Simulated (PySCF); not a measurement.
## Excited-state calculation of BSiH₅

System: BSiH₅ (boranylsilane).
Method: TDDFT PBE0/def2-SVPD, vertical, IEF-PCM acetone (non-equilibrium linear response), core orbitals frozen in the response (PySCF 2.14.0).

The geometry comes from this level: PBE0-D3(BJ)/def2-SVP. It belongs to a series of runs on one base structure; here: solvent acetone.

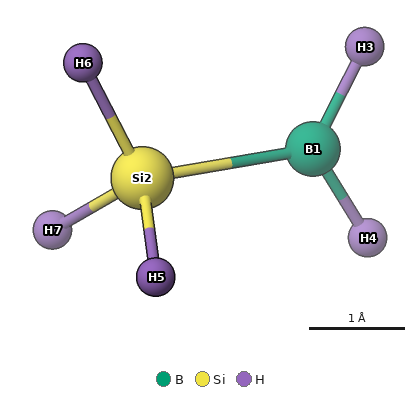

**Figure 1.** The structure as given in the input (ball-and-stick view, seen at a tilt; atoms are numbered from 1 in the order of the input).

Input:
```
{"job": {"kind": "uv", "xc": "PBE0", "basis": "def2-SVPD", "solvent": "acetone", "nstates": 6, "ntriplets": 0}, "charge": 0, "multiplicity": 1}
B      1.254931    -0.104943     0.007017
Si    -0.753387     0.068722     0.010256
H      2.004735     0.835015    -0.111152
H      1.750558    -1.200789     0.127173
H     -1.293426    -0.500934     1.288567
H     -1.269972     1.464932    -0.132533
H     -1.313978    -0.753717    -1.112292
```

The first line tells a small driver script what to run in PySCF; the rest is the geometry in Å.

Machine: 1 CPU thread, shared host.

Launched with:
```bash
OMP_NUM_THREADS=1 python <driver script> task.json out
```

What the program printed:
```
coarse grid: 5816 points
cycle   1  E = -316.9700592159  dE = -2.855e-01  |g| = 8.937e-02  |ddm| = 2.437e+00
cycle   2  E = -316.9730666486  dE = -3.007e-03  |g| = 2.271e-02  |ddm| = 3.654e-01
cycle   3  E = -316.9732340995  dE = -1.675e-04  |g| = 1.183e-02  |ddm| = 7.610e-02
cycle   4  E = -316.9732893178  dE = -5.522e-05  |g| = 1.176e-03  |ddm| = 2.403e-02
cycle   5  E = -316.9732899084  dE = -5.907e-07  |g| = 1.800e-04  |ddm| = 3.689e-03
final grid: 50000 points
cycle   6  E = -317.0143378014  dE = -8.042e-06  |g| = 1.665e-03  |ddm| = 2.260e-02
cycle   7  E = -317.0143382718  dE = -4.704e-07  |g| = 1.268e-03  |ddm| = 4.819e-03
cycle   8  E = -317.0143389060  dE = -6.343e-07  |g| = 3.696e-05  |ddm| = 2.084e-03
cycle   9  E = -317.0143389068  dE = -7.382e-10  |g| = 9.662e-06  |ddm| = 1.383e-04
converged SCF energy = -317.0143389068

Static polarisability (au): isotropic 61.058, principal 53.562 59.397 70.215

Singlet excitations
state   eV       nm        f      main configurations
  1   4.3005    288.3   0.00425   H->L 0.98
  2   5.2461    236.3   0.00177   H-1->L 0.85, H-3->L 0.14
  3   6.3048    196.7   0.03845   H-3->L 0.51, H-2->L 0.39, H-1->L 0.08
  4   6.3051    196.6   0.05456   H-2->L 0.58, H-3->L 0.34
  5   7.9295    156.4   0.01826   H->L+1 0.99
  6   8.2084    151.0   0.01932   H->L+3 0.82, H->L+2 0.12
```

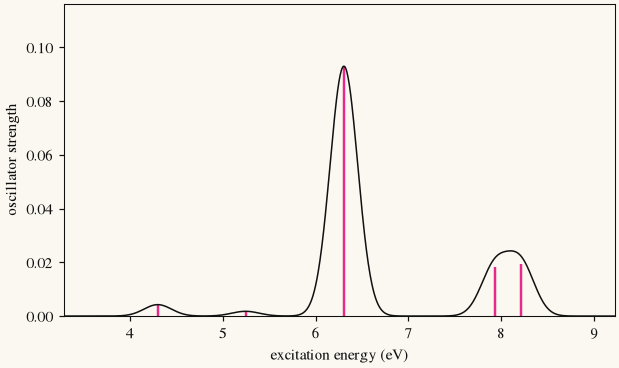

**Figure 2.** Computed excitations as sticks (degenerate states added up, dark ones marked on the axis), with a Gaussian envelope of 0.35 eV full width at half maximum, scaled to the tallest. Of the 6 states the lowest lies at 4.30 eV (f = 0.004); the strongest line is at 6.30 eV, or 197 nm (f = 0.093, summed over 2 states that lie within 0.004 eV).

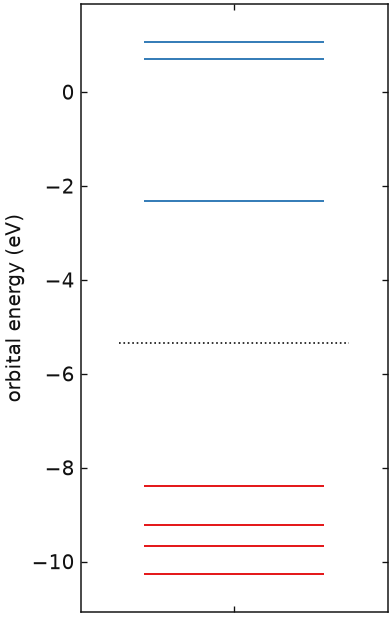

**Figure 3.** Orbital energies near the frontier; the dotted line parts filled from empty levels, and levels within 0.02 eV of each other stand side by side. Highest filled −8.40 eV, lowest empty −2.31 eV, 6.09 eV apart.

Results in brief:

```csv
quantity,value
outcome,converged
total energy,−317.014339 hartree
HOMO,−8.40 eV
LUMO,−2.31 eV
dipole moment,0.45 D
mean polarisability,61.06 a.u.
lowest excitation,4.30 eV
wall time,5.6 s
peak memory,0.38 GiB
```

Hardware: one thread of Intel Xeon at 2.5 GHz. The machine was shared with other jobs.
